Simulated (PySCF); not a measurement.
# Excited-state calculation, with input and output: C$_{2}$H$_{6}$Cl$_{2}$OSi

The run: excited-state calculation of C$_{2}$H$_{6}$Cl$_{2}$OSi. Method and program: TDDFT LC-wPBE/def2-SVPD, vertical, gas phase, core orbitals frozen in the response (PySCF 2.14.0).

The geometry comes from this level: PBE0-D3(BJ)/def2-SVP.

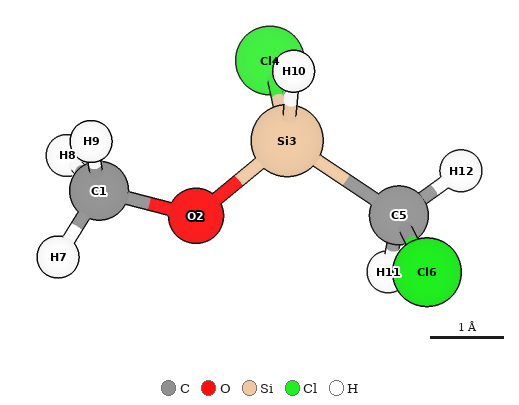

Figure 1. The structure as given in the input (ball-and-stick view, seen at a tilt; atoms are numbered from 1 in the order of the input).

## Key numbers

```csv
quantity,value
outcome,converged
total energy,−1364.124473 hartree
HOMO,−11.12 eV
LUMO,1.94 eV
dipole moment,1.05 D
mean polarisability,79.02 a.u.
vertical ionisation energy,10.92 eV
lowest singlet excitation,7.10 eV
hardware,"1 CPU thread, shared host"
wall time,3.9 min
peak memory,0.84 GiB
```

## Input file
```
{"job": {"kind": "uv", "xc": "LC-wPBE", "basis": "def2-SVPD", "ip": true}, "charge": 0, "multiplicity": 1}
C     -0.944837     0.877479     0.384442
O      0.406628     1.198705     0.184168
Si     1.328955     2.171805     1.134502
Cl     0.619606     4.119027     1.043355
C      3.057310     2.163368     0.420904
Cl     3.807463     0.564153     0.699801
H     -1.229380     0.098176    -0.337252
H     -1.593780     1.755572     0.223830
H     -1.129959     0.489133     1.401957
H      1.293713     1.753687     2.559553
H      3.029315     2.354642    -0.661890
H      3.688065     2.931175     0.891485
```

The first line tells a small driver script what to run in PySCF; the rest is the geometry in Å.

Launched with:
```bash
OMP_NUM_THREADS=1 python <driver script> task.json out
```

## What the program printed
```
coarse grid: 11856 points
cycle   1  E = -1363.7983656894  dE =  6.042e-01  |g| = 6.912e-01  |ddm| = 4.184e+00
cycle   2  E = -1363.8095953599  dE = -1.123e-02  |g| = 7.309e-01  |ddm| = 1.590e+00
cycle   3  E = -1363.9091680717  dE = -9.957e-02  |g| = 7.117e-02  |ddm| = 6.592e-01
cycle   4  E = -1363.9102854894  dE = -1.117e-03  |g| = 2.985e-02  |ddm| = 1.419e-01
cycle   5  E = -1363.9105367307  dE = -2.512e-04  |g| = 6.382e-03  |ddm| = 5.862e-02
cycle   6  E = -1363.9105493800  dE = -1.265e-05  |g| = 1.964e-03  |ddm| = 1.606e-02
cycle   7  E = -1363.9105509342  dE = -1.554e-06  |g| = 4.937e-04  |ddm| = 4.627e-03
final grid: 101280 points
cycle   8  E = -1364.1244699762  dE = -2.461e-05  |g| = 3.885e-03  |ddm| = 4.450e-02
cycle   9  E = -1364.1244709984  dE = -1.022e-06  |g| = 3.356e-03  |ddm| = 8.974e-03
cycle  10  E = -1364.1244733509  dE = -2.353e-06  |g| = 4.419e-04  |ddm| = 3.427e-03
cycle  11  E = -1364.1244731650  dE =  1.859e-07  |g| = 1.683e-04  |ddm| = 7.677e-04
cycle  12  E = -1364.1244731721  dE = -7.139e-09  |g| = 3.575e-05  |ddm| = 2.963e-04
cycle  13  E = -1364.1244731726  dE = -4.218e-10  |g| = 1.168e-05  |ddm| = 7.717e-05
```

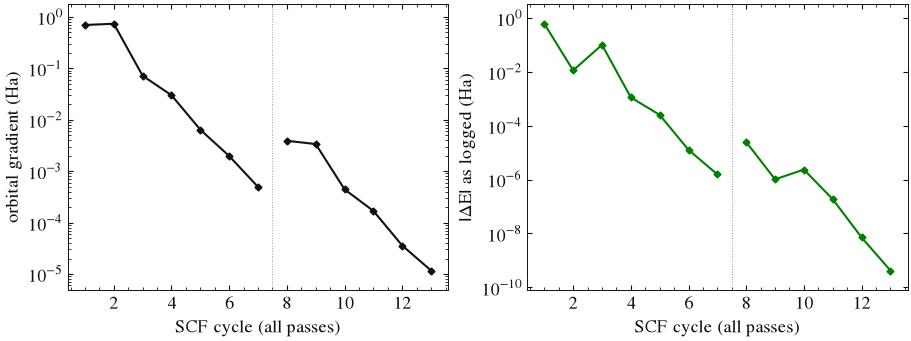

Figure 2. Convergence of the self-consistent field: orbital gradient and size of the energy change against the SCF cycle. The dotted line marks the change from a coarse to the final integration grid. The first 7 cycles use a coarse grid, the final grid takes over at cycle 8, and the field converges after 13 cycles in all.

```
converged SCF energy = -1364.1244731726

Static polarisability (au): isotropic 79.015, principal 66.421 78.664 91.961

Singlet excitations
state   eV       nm        f      main configurations
  1   7.1018    174.6   0.02276   H->L 0.53, H->L+1 0.14
  2   7.4238    167.0   0.00235   H-2->L 0.31, H-1->L 0.22, H-2->L+1 0.10
  3   8.4183    147.3   0.00095   H->L+2 0.25, H->L+5 0.11
  4   8.4582    146.6   0.02662   H->L+2 0.14, H->L+3 0.11, H->L+1 0.11
  5   8.6698    143.0   0.01185   H->L+2 0.19, H-3->L 0.18, H-4->L 0.12
  6   8.7759    141.3   0.03981   H->L+5 0.20
  7   8.8892    139.5   0.04480   H-1->L+1 0.15, H-1->L+2 0.13, H-2->L+2 0.09
  8   8.9374    138.7   0.01135   H-2->L+2 0.15, H-2->L+1 0.14, H-1->L+2 0.12
  9   9.0196    137.5   0.03297   H-4->L 0.19, H-3->L 0.09, H-1->L 0.09
 10   9.2137    134.6   0.02087   H-3->L+1 0.20

Triplet excitations (Tamm-Dancoff, eV): 6.2924 6.6172 7.9390 7.9566
Vertical ionisation energy (delta-SCF) = 10.9222 eV
```

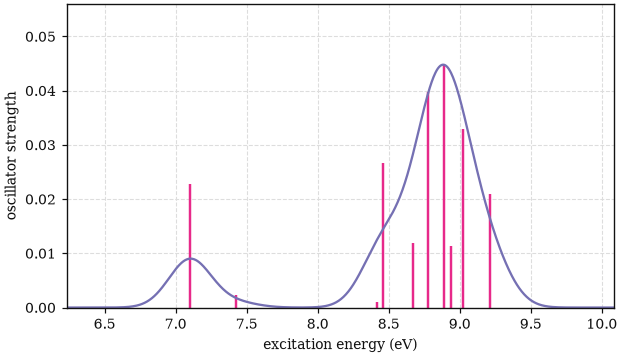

Figure 3. Computed excitations as sticks (degenerate states added up, dark ones marked on the axis), with a Gaussian envelope of 0.35 eV full width at half maximum, scaled to the tallest. Of the 10 states the lowest lies at 7.10 eV (f = 0.023); the strongest line is at 8.89 eV, or 139 nm (f = 0.045).

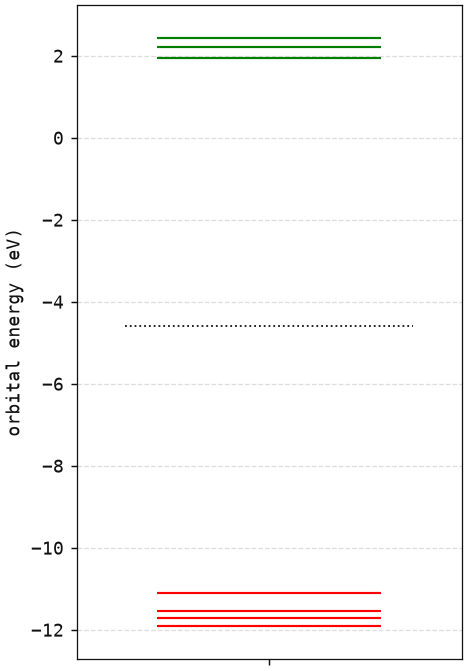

Figure 4. Orbital energies near the frontier; the dotted line parts filled from empty levels, and levels within 0.02 eV of each other stand side by side. Highest filled −11.12 eV, lowest empty 1.94 eV, 13.06 eV apart.

Hardware: one thread of Arm Neoverse V1. The machine was shared with other jobs.
